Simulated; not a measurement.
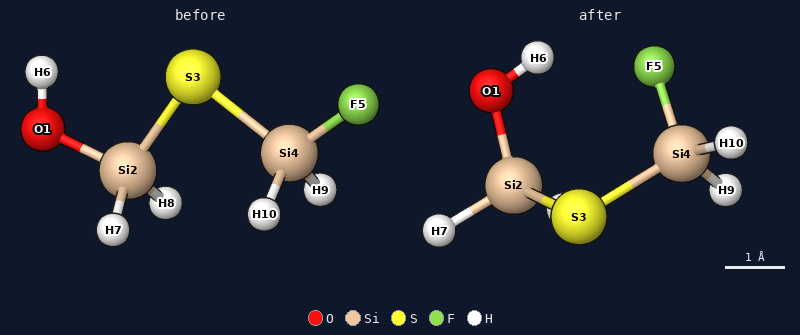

The structure of Si2H5SOF (coarse preliminary run) before (left) and after (right) a relaxation, at one scale.

A ball-and-stick model, seen at a tilt.

The start comes from a force field.

Method: RKS PBE-D4/def2-SVP. (force threshold 0.03 eV/Å; at most 200 steps)

### Describe what moved and what it gained.

The atom that moves furthest after the best rigid fit is S3 (2.62 Å). By element the largest moves are S 2.62 Å, F 2.26 Å, H 1.71 Å, O 1.13 Å, Si 0.35 Å. Some distances before and after: Si2–S3 2.093 → 2.192 Å, Si4–F5 1.597 → 1.660 Å, Si2–H7 1.451 → 1.493 Å, Si2–H8 1.475 → 1.506 Å. Bond angles that change, for instance: O1–Si2–S3 103.8° → 111.7°, S3–Si2–H7 112.4° → 105.8°, O1–Si2–H8 108.3° → 112.3°. Among other motions, groups turn about S3–Si4 by about 135°, Si2–S3 by about 115°, O1–Si2 by about 55°. After 42 accepted moves (46 points after the start) the energy has fallen by 12.8 kcal/mol. Largest force component: 1.7 eV/Å at the start, 0.023 eV/Å at the end. The line search rejected the trial steps at points 9, 14, 40, 43 of the run, counted from 0. The forces were under the threshold at step 5 (counted from 0), but the run went on from there. Cost: 49 s on 4 threads of AMD EPYC 7B13, on a shared host.
